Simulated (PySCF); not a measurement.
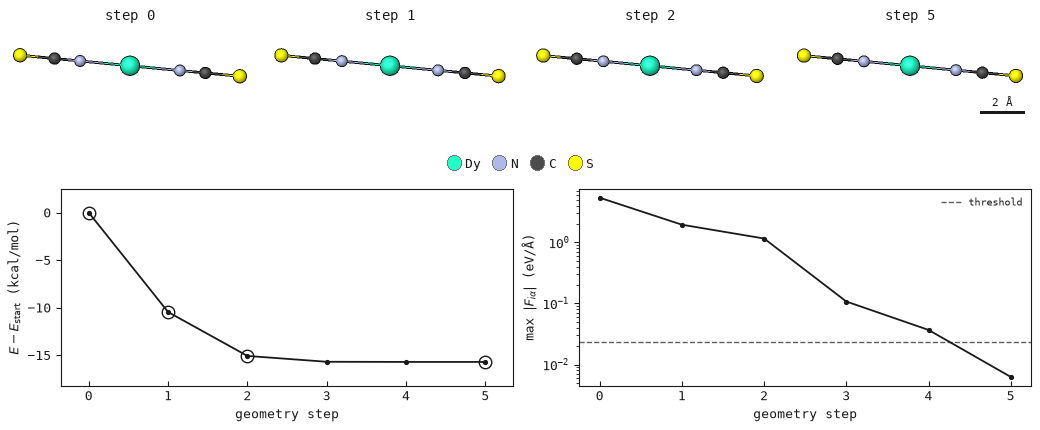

Frames of a relaxation of DyC₂N₂S₂ (charge +1), marked on the history of the run. Style: ball-and-stick. Shown at a tilt.

Method: RKS TPSS, Dy lcecp-1-SVP with ECP55, N def2-SVP, C def2-SVP, S def2-SVP; non-relativistic Hamiltonian with scalar-relativistic core potentials; density fitting (PySCF 2.14.0).

Input file:
```
mol = gto.M(atom='''
Dy     0.00000     0.00000     0.00000
N      0.00000     0.00000     2.33200
C      0.00000     0.00000     3.52200
S      0.00000     0.00000     5.13200
N      0.00000     0.00000    -2.33200
C      0.00000     0.00000    -3.52200
S      0.00000     0.00000    -5.13200''',
    basis={'Dy': 'lcecp-1-SVP', 'N': 'def2-SVP', 'C': 'def2-SVP', 'S': 'def2-SVP'},
    ecp={'Dy': 'lcecp-1-SVP'},
    charge=1, spin=0)
mf = dft.RKS(mol, xc='TPSS')
mf.grids.atom_grid = (50, 194)  # f atoms: at least (60, 302), unpruned
mf = mf.density_fit()  # Dy AutoAux, N def2-universal-JKFIT, C def2-universal-JKFIT, S def2-universal-JKFIT
mf.conv_tol = 1e-08; mf.max_cycle = 55
mf.kernel(dm0)
# quasi-Newton relaxation in Cartesian coordinates to a largest gradient under 0.00045 Eh/bohr, steps kept in the point group
```

Command:
```bash
OMP_NUM_THREADS=2 python run.py
```

Describe the path.

Answer. The largest moves after the best rigid fit, 0.18 Å, are those of N2, S4, N5 and S7. Largest moves by element: S 0.18 Å, N 0.18 Å, C 0.14 Å. Dy stays in place. Some distances before and after: Dy1–N2 2.332 → 2.150 Å, C3–S4 1.610 → 1.568 Å, N2–C3 1.190 → 1.232 Å. After 5 geometry steps the energy has fallen by 15.7 kcal/mol. The largest force component goes from 5.4 to 0.0063 eV/Å. The run took 30 s on 2 threads of AMD EPYC 9R45 96-Core Processor (Zen 5) (shared host), peak memory 0.96 GiB. From step 0 to 1: N atoms move most (0.09 Å), energy −10.5 kcal/mol. From step 1 to 2: S atoms move most (0.09 Å), energy −4.62 kcal/mol. From step 2 to 5: C atoms move most (0.04 Å), energy −0.63 kcal/mol.

| step | E − E(0), kcal/mol | largest force component, eV/Å |
| --- | --- | --- |
| 0 | 0.00 | 5.4071 |
| 1 | -10.45 | 1.9522 |
| 2 | -15.07 | 1.1593 |
| 3 | -15.69 | 0.1077 |
| 4 | -15.70 | 0.0369 |
| 5 | -15.70 | 0.0063 |
